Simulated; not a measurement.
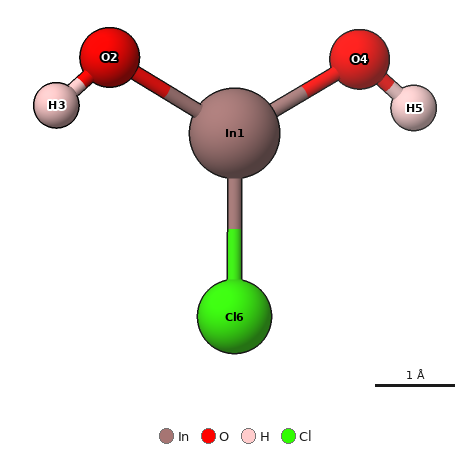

The structure as given in the input (ball-and-stick view, seen at a tilt; atoms are numbered from 1 in the order of the input). Sticks mark near contacts.

Molecular dynamics of InH2ClO2 (part 1 of 5)

The run: molecular dynamics of InH2ClO2. Method and program: RKS PBE0/def2-SVP.

It belongs to a series of runs on one base structure; here: dynamics from the start. Figures and captions count atoms from 1; the log counts them from 0 in places.

**Input file**
```yaml
crystal:
  periodic: [false, false, false]
  atoms:
    - { symbol: In, position_ang: [0.085827, -0.199604, 0.133381] }
    - { symbol: O, position_ang: [-0.11237, -0.047527, 2.096804] }
    - { symbol: H, position_ang: [-1.041768, 0.031765, 2.345786] }
    - { symbol: O, position_ang: [1.858669, -0.386827, -0.726609] }
    - { symbol: H, position_ang: [1.772297, -0.467975, -1.684805] }
    - { symbol: Cl, position_ang: [-1.838653, -0.163132, -1.212357] }
basis:
  gaussian: { orbitals: def2-SVP }
hamiltonian:
  xc: pbe0
md:
  timestep: 0.25
  n_steps: 150
  ensemble: nvt_nose_hoover
  temperature: 500.0
  initial_velocities: maxwell_boltzmann
  seed: 477065
  nose_hoover: { tau: 50.0, chain_length: 1 }
```

Launched with:
```bash
dft run input.yaml --threads 1 --pin off --max-ram 2048MiB --backend cpu --events-out ev --progress --plain --runs-dir out
```

**The program's output**
```
Engine: dft, x86_64-unknown-linux-gnu
Functional definition: PBE0
  parameter a = 0.25
  parameter kappa = 0.804
  parameter beta = 0.06672455060314922
  exchange = (1 - a)*pbe_x(kappa = kappa, mu = beta*pi^2/3) + a*exact_x
  correlation = pbe_c(beta = beta)
924 factors; integrals over basis functions are off by at most 2.4e-4 eV
mean field evaluation 1: about -21799.2447 eV, gradient 7.3e1 eV
mean field evaluation 2: about -21753.5459 eV, gradient 1.6e2 eV
mean field evaluation 4: about -21809.0787 eV, gradient 7.5e0 eV
mean field evaluation 8: about -21809.2287 eV, gradient 4.2e-2 eV
mean field -21809.22869076 eV, -801.4743715594 hartree, gradient 2.9e-5 eV, S^2 0.000000; 0 other end points of the search recorded, 0 dependent functions left out
the calculation of the forces begins
reference -21809.22872533 eV, -801.4743728297 hartree; 28, 28 occupied and 54, 54 virtual orbitals, 924 factors
md step     0: t =     0.00 fs  T =   500.0 K  F+E_penalty+E_count = -21809.22869076 eV  E_kin = 0.258520 eV  conserved = -21808.97017076 eV  (25 SCF iters)
these checks for a lower state are left out or cut short: starts, cluster_reference, orbital_swaps, neighbouring_geometries, increment
924 factors; integrals over basis functions are off by at most 2.4e-4 eV
mean field evaluation 16: about -21809.2254 eV, gradient 4.9e-1 eV
mean field -21809.22809185 eV, -801.4743495499 hartree, gradient 7.6e-6 eV, S^2 0.000000; 0 other end points of the search recorded, 0 dependent functions left out
the calculation of the forces begins
reference -21809.22812643 eV, -801.4743508206 hartree; 28, 28 occupied and 54, 54 virtual orbitals, 924 factors
md step     1: t =     0.25 fs  T =   498.9 K  F+E_penalty+E_count = -21809.22809185 eV  E_kin = 0.257926 eV  conserved = -21808.97016584 eV  (29 SCF iters)
[... from here on the SCF iterations and repeated set-up lines of each step are left out, up to the last step ...]
md step     2: t =     0.50 fs  T =   495.3 K  F+E_penalty+E_count = -21809.22622099 eV  E_kin = 0.256067 eV  conserved = -21808.97015438 eV  (29 SCF iters)
md step     3: t =     0.75 fs  T =   489.6 K  F+E_penalty+E_count = -21809.22325731 eV  E_kin = 0.253119 eV  conserved = -21808.97013824 eV  (28 SCF iters)
md step     4: t =     1.00 fs  T =   482.2 K  F+E_penalty+E_count = -21809.21945575 eV  E_kin = 0.249337 eV  conserved = -21808.97011961 eV  (23 SCF iters)
md step     5: t =     1.25 fs  T =   473.9 K  F+E_penalty+E_count = -21809.21511225 eV  E_kin = 0.245013 eV  conserved = -21808.97010081 eV  (23 SCF iters)
md step     6: t =     1.50 fs  T =   465.0 K  F+E_penalty+E_count = -21809.21052758 eV  E_kin = 0.240447 eV  conserved = -21808.97008388 eV  (23 SCF iters)
md step     7: t =     1.75 fs  T =   456.3 K  F+E_penalty+E_count = -21809.20597431 eV  E_kin = 0.235909 eV  conserved = -21808.97007049 eV  (22 SCF iters)
md step     8: t =     2.00 fs  T =   448.0 K  F+E_penalty+E_count = -21809.20166957 eV  E_kin = 0.231616 eV  conserved = -21808.97006186 eV  (23 SCF iters)
md step     9: t =     2.25 fs  T =   440.4 K  F+E_penalty+E_count = -21809.19775519 eV  E_kin = 0.227709 eV  conserved = -21808.97005866 eV  (23 SCF iters)
md step    10: t =     2.50 fs  T =   433.7 K  F+E_penalty+E_count = -21809.19428646 eV  E_kin = 0.224244 eV  conserved = -21808.97006107 eV  (23 SCF iters)
md step    11: t =     2.75 fs  T =   427.8 K  F+E_penalty+E_count = -21809.19122928 eV  E_kin = 0.221186 eV  conserved = -21808.97006863 eV  (24 SCF iters)
md step    12: t =     3.00 fs  T =   422.4 K  F+E_penalty+E_count = -21809.18846626 eV  E_kin = 0.218420 eV  conserved = -21808.97008061 eV  (23 SCF iters)
md step    13: t =     3.25 fs  T =   417.3 K  F+E_penalty+E_count = -21809.18581018 eV  E_kin = 0.215759 eV  conserved = -21808.97009564 eV  (23 SCF iters)
md step    14: t =     3.50 fs  T =   411.9 K  F+E_penalty+E_count = -21809.18302519 eV  E_kin = 0.212969 eV  conserved = -21808.97011204 eV  (24 SCF iters)
md step    15: t =     3.75 fs  T =   405.8 K  F+E_penalty+E_count = -21809.17985411 eV  E_kin = 0.209796 eV  conserved = -21808.97012787 eV  (24 SCF iters)
md step    16: t =     4.00 fs  T =   398.4 K  F+E_penalty+E_count = -21809.17604999 eV  E_kin = 0.205994 eV  conserved = -21808.97014098 eV  (24 SCF iters)
md step    17: t =     4.25 fs  T =   389.5 K  F+E_penalty+E_count = -21809.17140996 eV  E_kin = 0.201363 eV  conserved = -21808.97014934 eV  (23 SCF iters)
md step    18: t =     4.50 fs  T =   378.6 K  F+E_penalty+E_count = -21809.16580752 eV  E_kin = 0.195777 eV  conserved = -21808.97015115 eV  (24 SCF iters)
md step    19: t =     4.75 fs  T =   366.0 K  F+E_penalty+E_count = -21809.15921943 eV  E_kin = 0.189215 eV  conserved = -21808.97014551 eV  (24 SCF iters)
md step    20: t =     5.00 fs  T =   351.6 K  F+E_penalty+E_count = -21809.15174130 eV  E_kin = 0.181773 eV  conserved = -21808.97013222 eV  (25 SCF iters)
md step    21: t =     5.25 fs  T =   335.9 K  F+E_penalty+E_count = -21809.14358865 eV  E_kin = 0.173664 eV  conserved = -21808.97011235 eV  (24 SCF iters)
md step    22: t =     5.50 fs  T =   319.5 K  F+E_penalty+E_count = -21809.13507942 eV  E_kin = 0.165204 eV  conserved = -21808.97008808 eV  (24 SCF iters)
md step    23: t =     5.75 fs  T =   303.2 K  F+E_penalty+E_count = -21809.12659826 eV  E_kin = 0.156776 eV  conserved = -21808.97006277 eV  (23 SCF iters)
md step    24: t =     6.00 fs  T =   287.7 K  F+E_penalty+E_count = -21809.11854536 eV  E_kin = 0.148774 eV  conserved = -21808.97004005 eV  (23 SCF iters)
md step    25: t =     6.25 fs  T =   273.8 K  F+E_penalty+E_count = -21809.11127862 eV  E_kin = 0.141555 eV  conserved = -21808.97002348 eV  (23 SCF iters)
md step    26: t =     6.50 fs  T =   261.8 K  F+E_penalty+E_count = -21809.10505867 eV  E_kin = 0.135375 eV  conserved = -21808.97001565 eV  (23 SCF iters)
md step    27: t =     6.75 fs  T =   252.1 K  F+E_penalty+E_count = -21809.10000834 eV  E_kin = 0.130357 eV  conserved = -21808.97001768 eV  (23 SCF iters)
md step    28: t =     7.00 fs  T =   244.6 K  F+E_penalty+E_count = -21809.09609519 eV  E_kin = 0.126469 eV  conserved = -21808.97002873 eV  (23 SCF iters)
md step    29: t =     7.25 fs  T =   238.9 K  F+E_penalty+E_count = -21809.09314248 eV  E_kin = 0.123536 eV  conserved = -21808.97004690 eV  (23 SCF iters)
md step    30: t =     7.50 fs  T =   234.6 K  F+E_penalty+E_count = -21809.09086360 eV  E_kin = 0.121276 eV  conserved = -21808.97006850 eV  (22 SCF iters)
md step    31: t =     7.75 fs  T =   230.8 K  F+E_penalty+E_count = -21809.08891653 eV  E_kin = 0.119351 eV  conserved = -21808.97008974 eV  (23 SCF iters)
md step    32: t =     8.00 fs  T =   227.1 K  F+E_penalty+E_count = -21809.08696394 eV  E_kin = 0.117427 eV  conserved = -21808.97010702 eV  (22 SCF iters)
md step    33: t =     8.25 fs  T =   222.9 K  F+E_penalty+E_count = -21809.08472910 eV  E_kin = 0.115230 eV  conserved = -21808.97011771 eV  (23 SCF iters)
md step    34: t =     8.50 fs  T =   217.8 K  F+E_penalty+E_count = -21809.08203766 eV  E_kin = 0.112586 eV  conserved = -21808.97012045 eV  (23 SCF iters)
md step    35: t =     8.75 fs  T =   211.7 K  F+E_penalty+E_count = -21809.07883991 eV  E_kin = 0.109445 eV  conserved = -21808.97011522 eV  (23 SCF iters)
md step    36: t =     9.00 fs  T =   204.8 K  F+E_penalty+E_count = -21809.07521240 eV  E_kin = 0.105884 eV  conserved = -21808.97010316 eV  (23 SCF iters)
md step    37: t =     9.25 fs  T =   197.4 K  F+E_penalty+E_count = -21809.07134100 eV  E_kin = 0.102084 eV  conserved = -21808.97008610 eV  (23 SCF iters)
md step    38: t =     9.50 fs  T =   190.1 K  F+E_penalty+E_count = -21809.06749123 eV  E_kin = 0.098310 eV  conserved = -21808.97006654 eV  (22 SCF iters)
md step    39: t =     9.75 fs  T =   183.5 K  F+E_penalty+E_count = -21809.06397017 eV  E_kin = 0.094865 eV  conserved = -21808.97004695 eV  (23 SCF iters)
md step    40: t =    10.00 fs  T =   178.0 K  F+E_penalty+E_count = -21809.06108685 eV  E_kin = 0.092057 eV  conserved = -21808.97002967 eV  (24 SCF iters)
md step    41: t =    10.25 fs  T =   174.4 K  F+E_penalty+E_count = -21809.05911515 eV  E_kin = 0.090158 eV  conserved = -21808.97001663 eV  (20 SCF iters)
md step    42: t =    10.50 fs  T =   172.9 K  F+E_penalty+E_count = -21809.05826301 eV  E_kin = 0.089375 eV  conserved = -21808.97000921 eV  (26 SCF iters)
md step    43: t =    10.75 fs  T =   173.7 K  F+E_penalty+E_count = -21809.05865008 eV  E_kin = 0.089828 eV  conserved = -21808.97000814 eV  (21 SCF iters)
md step    44: t =    11.00 fs  T =   177.0 K  F+E_penalty+E_count = -21809.06029498 eV  E_kin = 0.091535 eV  conserved = -21808.97001356 eV  (22 SCF iters)
md step    45: t =    11.25 fs  T =   182.6 K  F+E_penalty+E_count = -21809.06311271 eV  E_kin = 0.094414 eV  conserved = -21808.97002500 eV  (22 SCF iters)
md step    46: t =    11.50 fs  T =   190.1 K  F+E_penalty+E_count = -21809.06692179 eV  E_kin = 0.098285 eV  conserved = -21808.97004150 eV  (22 SCF iters)
md step    47: t =    11.75 fs  T =   199.0 K  F+E_penalty+E_count = -21809.07146061 eV  E_kin = 0.102889 eV  conserved = -21808.97006156 eV  (23 SCF iters)
md step    48: t =    12.00 fs  T =   208.7 K  F+E_penalty+E_count = -21809.07641194 eV  E_kin = 0.107911 eV  conserved = -21808.97008323 eV  (24 SCF iters)
md step    49: t =    12.25 fs  T =   218.6 K  F+E_penalty+E_count = -21809.08143418 eV  E_kin = 0.113013 eV  conserved = -21808.97010427 eV  (23 SCF iters)
md step    50: t =    12.50 fs  T =   228.0 K  F+E_penalty+E_count = -21809.08619720 eV  E_kin = 0.117865 eV  conserved = -21808.97012235 eV  (23 SCF iters)
md step    51: t =    12.75 fs  T =   236.3 K  F+E_penalty+E_count = -21809.09041993 eV  E_kin = 0.122190 eV  conserved = -21808.97013520 eV  (24 SCF iters)
md step    52: t =    13.00 fs  T =   243.3 K  F+E_penalty+E_count = -21809.09390578 eV  E_kin = 0.125793 eV  conserved = -21808.97014100 eV  (23 SCF iters)
md step    53: t =    13.25 fs  T =   248.7 K  F+E_penalty+E_count = -21809.09657107 eV  E_kin = 0.128589 eV  conserved = -21808.97013864 eV  (23 SCF iters)
md step    54: t =    13.50 fs  T =   252.6 K  F+E_penalty+E_count = -21809.09846155 eV  E_kin = 0.130625 eV  conserved = -21808.97012810 eV  (23 SCF iters)
md step    55: t =    13.75 fs  T =   255.4 K  F+E_penalty+E_count = -21809.09975192 eV  E_kin = 0.132072 eV  conserved = -21808.97011057 eV  (24 SCF iters)
md step    56: t =    14.00 fs  T =   257.6 K  F+E_penalty+E_count = -21809.10072566 eV  E_kin = 0.133212 eV  conserved = -21808.97008855 eV  (24 SCF iters)
md step    57: t =    14.25 fs  T =   259.9 K  F+E_penalty+E_count = -21809.10173522 eV  E_kin = 0.134393 eV  conserved = -21808.97006551 eV  (22 SCF iters)
md step    58: t =    14.50 fs  T =   263.0 K  F+E_penalty+E_count = -21809.10314685 eV  E_kin = 0.135979 eV  conserved = -21808.97004550 eV  (23 SCF iters)
md step    59: t =    14.75 fs  T =   267.4 K  F+E_penalty+E_count = -21809.10527807 eV  E_kin = 0.138282 eV  conserved = -21808.97003206 eV  (23 SCF iters)
md step    60: t =    15.00 fs  T =   273.7 K  F+E_penalty+E_count = -21809.10834021 eV  E_kin = 0.141514 eV  conserved = -21808.97002795 eV  (22 SCF iters)
md step    61: t =    15.25 fs  T =   281.9 K  F+E_penalty+E_count = -21809.11239631 eV  E_kin = 0.145737 eV  conserved = -21808.97003421 eV  (22 SCF iters)
md step    62: t =    15.50 fs  T =   291.8 K  F+E_penalty+E_count = -21809.11734466 eV  E_kin = 0.150851 eV  conserved = -21808.97005003 eV  (22 SCF iters)
md step    63: t =    15.75 fs  T =   302.9 K  F+E_penalty+E_count = -21809.12293145 eV  E_kin = 0.156607 eV  conserved = -21808.97007287 eV  (23 SCF iters)
md step    64: t =    16.00 fs  T =   314.6 K  F+E_penalty+E_count = -21809.12878998 eV  E_kin = 0.162641 eV  conserved = -21808.97009905 eV  (23 SCF iters)
md step    65: t =    16.25 fs  T =   326.0 K  F+E_penalty+E_count = -21809.13449822 eV  E_kin = 0.168537 eV  conserved = -21808.97012448 eV  (25 SCF iters)
md step    66: t =    16.50 fs  T =   336.3 K  F+E_penalty+E_count = -21809.13964295 eV  E_kin = 0.173884 eV  conserved = -21808.97014541 eV  (23 SCF iters)
md step    67: t =    16.75 fs  T =   344.9 K  F+E_penalty+E_count = -21809.14387869 eV  E_kin = 0.178338 eV  conserved = -21808.97015912 eV  (23 SCF iters)
md step    68: t =    17.00 fs  T =   351.4 K  F+E_penalty+E_count = -21809.14697157 eV  E_kin = 0.181667 eV  conserved = -21808.97016420 eV  (23 SCF iters)
md step    69: t =    17.25 fs  T =   355.4 K  F+E_penalty+E_count = -21809.14882301 eV  E_kin = 0.183768 eV  conserved = -21808.97016058 eV  (23 SCF iters)
md step    70: t =    17.50 fs  T =   357.2 K  F+E_penalty+E_count = -21809.14947221 eV  E_kin = 0.184680 eV  conserved = -21808.97014940 eV  (23 SCF iters)
md step    71: t =    17.75 fs  T =   357.0 K  F+E_penalty+E_count = -21809.14907976 eV  E_kin = 0.184559 eV  conserved = -21808.97013258 eV  (22 SCF iters)
md step    72: t =    18.00 fs  T =   355.2 K  F+E_penalty+E_count = -21809.14789778 eV  E_kin = 0.183653 eV  conserved = -21808.97011257 eV  (22 SCF iters)
md step    73: t =    18.25 fs  T =   352.5 K  F+E_penalty+E_count = -21809.14623204 eV  E_kin = 0.182266 eV  conserved = -21808.97009199 eV  (23 SCF iters)
md step    74: t =    18.50 fs  T =   349.5 K  F+E_penalty+E_count = -21809.14440135 eV  E_kin = 0.180712 eV  conserved = -21808.97007308 eV  (22 SCF iters)
md step    75: t =    18.75 fs  T =   346.8 K  F+E_penalty+E_count = -21809.14270010 eV  E_kin = 0.179285 eV  conserved = -21808.97005790 eV  (23 SCF iters)
md step    76: t =    19.00 fs  T =   344.7 K  F+E_penalty+E_count = -21809.14136583 eV  E_kin = 0.178220 eV  conserved = -21808.97004791 eV  (22 SCF iters)
md step    77: t =    19.25 fs  T =   343.6 K  F+E_penalty+E_count = -21809.14055551 eV  E_kin = 0.177675 eV  conserved = -21808.97004398 eV  (23 SCF iters)
md step    78: t =    19.50 fs  T =   343.7 K  F+E_penalty+E_count = -21809.14033105 eV  E_kin = 0.177712 eV  conserved = -21808.97004634 eV  (23 SCF iters)
md step    79: t =    19.75 fs  T =   344.8 K  F+E_penalty+E_count = -21809.14065502 eV  E_kin = 0.178294 eV  conserved = -21808.97005465 eV  (23 SCF iters)
md step    80: t =    20.00 fs  T =   346.8 K  F+E_penalty+E_count = -21809.14139614 eV  E_kin = 0.179293 eV  conserved = -21808.97006795 eV  (22 SCF iters)
md step    81: t =    20.25 fs  T =   349.1 K  F+E_penalty+E_count = -21809.14234412 eV  E_kin = 0.180499 eV  conserved = -21808.97008481 eV  (23 SCF iters)
md step    82: t =    20.50 fs  T =   351.3 K  F+E_penalty+E_count = -21809.14323284 eV  E_kin = 0.181649 eV  conserved = -21808.97010335 eV  (23 SCF iters)
md step    83: t =    20.75 fs  T =   352.9 K  F+E_penalty+E_count = -21809.14377024 eV  E_kin = 0.182453 eV  conserved = -21808.97012141 eV  (22 SCF iters)
md step    84: t =    21.00 fs  T =   353.2 K  F+E_penalty+E_count = -21809.14367302 eV  E_kin = 0.182628 eV  conserved = -21808.97013669 eV  (22 SCF iters)
md step    85: t =    21.25 fs  T =   351.9 K  F+E_penalty+E_count = -21809.14270306 eV  E_kin = 0.181937 eV  conserved = -21808.97014699 eV  (22 SCF iters)
md step    86: t =    21.50 fs  T =   348.6 K  F+E_penalty+E_count = -21809.14070192 eV  E_kin = 0.180223 eV  conserved = -21808.97015052 eV  (23 SCF iters)
md step    87: t =    21.75 fs  T =   343.2 K  F+E_penalty+E_count = -21809.13761887 eV  E_kin = 0.177434 eV  conserved = -21808.97014619 eV  (23 SCF iters)
md step    88: t =    22.00 fs  T =   335.8 K  F+E_penalty+E_count = -21809.13352744 eV  E_kin = 0.173642 eV  conserved = -21808.97013391 eV  (25 SCF iters)
md step    89: t =    22.25 fs  T =   326.9 K  F+E_penalty+E_count = -21809.12862610 eV  E_kin = 0.169042 eV  conserved = -21808.97011478 eV  (24 SCF iters)
md step    90: t =    22.50 fs  T =   317.1 K  F+E_penalty+E_count = -21809.12322012 eV  E_kin = 0.163938 eV  conserved = -21808.97009113 eV  (22 SCF iters)
md step    91: t =    22.75 fs  T =   306.9 K  F+E_penalty+E_count = -21809.11768454 eV  E_kin = 0.158699 eV  conserved = -21808.97006625 eV  (23 SCF iters)
md step    92: t =    23.00 fs  T =   297.3 K  F+E_penalty+E_count = -21809.11241205 eV  E_kin = 0.153716 eV  conserved = -21808.97004391 eV  (23 SCF iters)
md step    93: t =    23.25 fs  T =   288.8 K  F+E_penalty+E_count = -21809.10775358 eV  E_kin = 0.149335 eV  conserved = -21808.97002778 eV  (24 SCF iters)
md step    94: t =    23.50 fs  T =   282.0 K  F+E_penalty+E_count = -21809.10396180 eV  E_kin = 0.145809 eV  conserved = -21808.97002053 eV  (23 SCF iters)
md step    95: t =    23.75 fs  T =   277.1 K  F+E_penalty+E_count = -21809.10114917 eV  E_kin = 0.143249 eV  conserved = -21808.97002337 eV  (24 SCF iters)
md step    96: t =    24.00 fs  T =   273.9 K  F+E_penalty+E_count = -21809.09926928 eV  E_kin = 0.141612 eV  conserved = -21808.97003567 eV  (23 SCF iters)
md step    97: t =    24.25 fs  T =   272.1 K  F+E_penalty+E_count = -21809.09812591 eV  E_kin = 0.140705 eV  conserved = -21808.97005520 eV  (24 SCF iters)
md step    98: t =    24.50 fs  T =   271.2 K  F+E_penalty+E_count = -21809.09740813 eV  E_kin = 0.140222 eV  conserved = -21808.97007859 eV  (24 SCF iters)
md step    99: t =    24.75 fs  T =   270.4 K  F+E_penalty+E_count = -21809.09674349 eV  E_kin = 0.139795 eV  conserved = -21808.97010173 eV  (23 SCF iters)
md step   100: t =    25.00 fs  T =   268.9 K  F+E_penalty+E_count = -21809.09576010 eV  E_kin = 0.139055 eV  conserved = -21808.97012101 eV  (25 SCF iters)
md step   101: t =    25.25 fs  T =   266.3 K  F+E_penalty+E_count = -21809.09414416 eV  E_kin = 0.137690 eV  conserved = -21808.97013366 eV  (25 SCF iters)
md step   102: t =    25.50 fs  T =   262.0 K  F+E_penalty+E_count = -21809.09168464 eV  E_kin = 0.135489 eV  conserved = -21808.97013812 eV  (25 SCF iters)
```

Time and hardware: the PBE0/def2-SVP dynamics run behind this (6 atoms in its input) took 4.8 min on one thread of AMD EPYC 9R45 (Zen 5), with a peak memory of 0.19 GiB. The host was shared, so the time is rough. The program was a development build.
